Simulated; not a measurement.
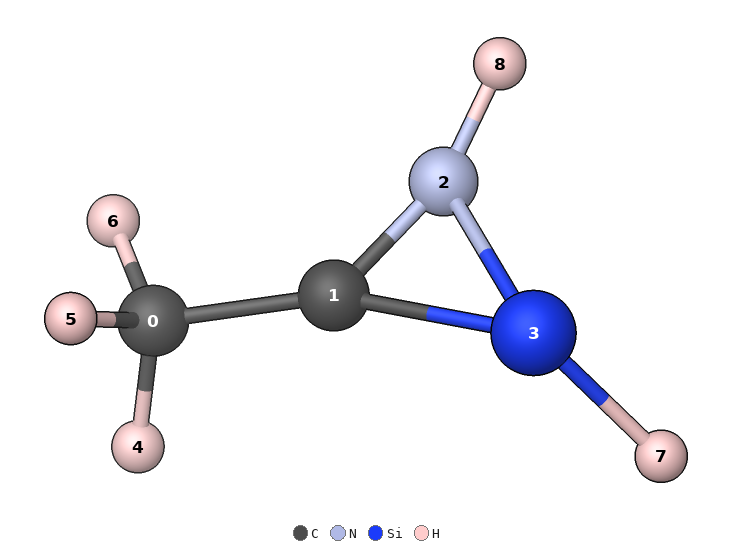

The structure as it stands in the input. Atoms are numbered from 0, in the order of the input.

The calculation was set up as follows.

```yaml
crystal:
  periodic: [false, false, false]
  atoms:
    - {symbol: C, position_ang: [-0.041507, 1.119073, -1.014854]}
    - {symbol: C, position_ang: [0.199516, 0.046879, -0.027618]}
    - {symbol: N, position_ang: [1.278224, -0.416811, 0.471316]}
    - {symbol: Si, position_ang: [-0.154016, -1.264516, 1.131883]}
    - {symbol: H, position_ang: [-0.580233, 0.716240, -1.875872]}
    - {symbol: H, position_ang: [-0.675448, 1.892646, -0.574903]}
    - {symbol: H, position_ang: [0.903717, 1.557851, -1.342378]}
    - {symbol: H, position_ang: [-0.396900, -2.655888, 0.698136]}
    - {symbol: H, position_ang: [2.069463, -0.413578, 1.115000]}
basis:
  gaussian: {orbitals: def2-SVP}
hamiltonian: {xc: pbe, dispersion: d4}
relax: {f_tol: 0.03, max_steps: 250}
```

It was started with:

```sh
dft run in.yaml --threads 2 --pin off --events-out ev --progress --plain --max-ram 4352MiB
```

Result (its end):

```
974 factors; their error is unknown
mean field -11507.20906145 eV, -422.8821331418 hartree, gradient 3.1e-5 eV, S^2 0.000000; 1 other end points of the search recorded, 0 dependent functions left out
the calculation of the forces begins
reference -11507.20909715 eV, -422.8821344538 hartree; 19, 19 occupied and 66, 66 virtual orbitals, 974 factors
Total energy: -11507.38656090 eV, -422.8886561264 hartree
Atom 0 at     0.020903     1.022830    -0.930911 Å, force    -0.001031     0.009364     0.009582 eV/Å
Atom 1 at     0.165098     0.019934     0.149836 Å, force     0.000984    -0.004621    -0.002729 eV/Å
Atom 2 at     1.219198    -0.399743     0.749866 Å, force     0.007811     0.002182    -0.009822 eV/Å
Atom 3 at    -0.438771    -1.330050     1.410611 Å, force    -0.007250     0.000711    -0.002021 eV/Å
Atom 4 at    -0.453820     0.543685    -1.812640 Å, force    -0.000117    -0.004661     0.000622 eV/Å
Atom 5 at    -0.682638     1.816939    -0.604283 Å, force    -0.001528    -0.001999    -0.003911 eV/Å
Atom 6 at     0.985112     1.485474    -1.234462 Å, force    -0.003835    -0.001301    -0.000389 eV/Å
Atom 7 at    -0.409104    -2.438945     0.311197 Å, force    -0.000585     0.002719     0.001641 eV/Å
Atom 8 at     2.196837    -0.138227     0.541496 Å, force     0.005552    -0.002394     0.007027 eV/Å
Dipole moment:     0.364206     0.541426    -0.538148 e Å
```

The calculation behind this (9 atoms in its input) took 16 s (wall time) on 2 threads of Arm Neoverse V2. The host was shared, and the program was a development build.
